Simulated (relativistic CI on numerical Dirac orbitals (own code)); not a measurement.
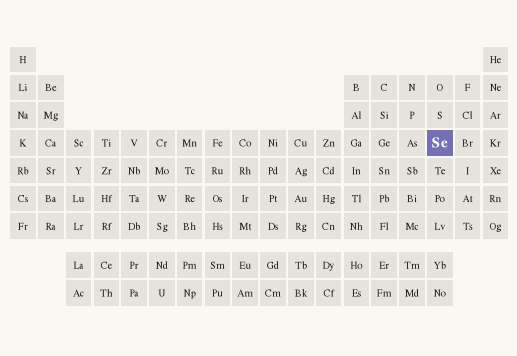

*The place of selenium in the periodic table.*

**Run report: Se²⁺, relativistic CI calculation**

System: Se²⁺.
Method: Dirac-Coulomb-Breit CI, KLI orbitals optimised for each configuration, model QED (radiative potential, 1s self-energy scaled to tabulated hydrogen-like ionisation energies), numerical settings as typed (relativistic CI on numerical Dirac orbitals, in-house).

The input:
```
atom Se  Z=34  charge=2  electrons=32
nucleus A=80  rms_radius_fm=4.1400
hamiltonian dirac-coulomb  breit=on  qed=on  c_scale=1
orbitals kli  potential=per-configuration
slater_scale 1
correlation none
mixing on
grid step=0.002 r_max=49.7
scf mixing=0.4 start=green max_iterations=94 tolerance=2e-08 node_fill=0.05
configurations
  [Ar] 3d10 4s2 4p2
  [Ar] 3d10 4s 4p3
  [Ar] 3d10 4s2 4p 4d
  [Ar] 3d10 4p4
  [Ar] 3d10 4s2 4p 4f
end
```

The run was one of a batch that the task file lists, launched with:
```bash
python <driver script> task.json out
```

The program writes its results to a structured record and prints no log; tables and figures of this report are taken from that record.

Outcome:

```
quantity                      value
 outcome     refused by the program
hardware  1 CPU thread, shared host
```

Diagnosis:

One thing in this input was made wrong on purpose: grid. The program refused the input; the driver noted: the grid has 8861 points, outside 40 to 4096.
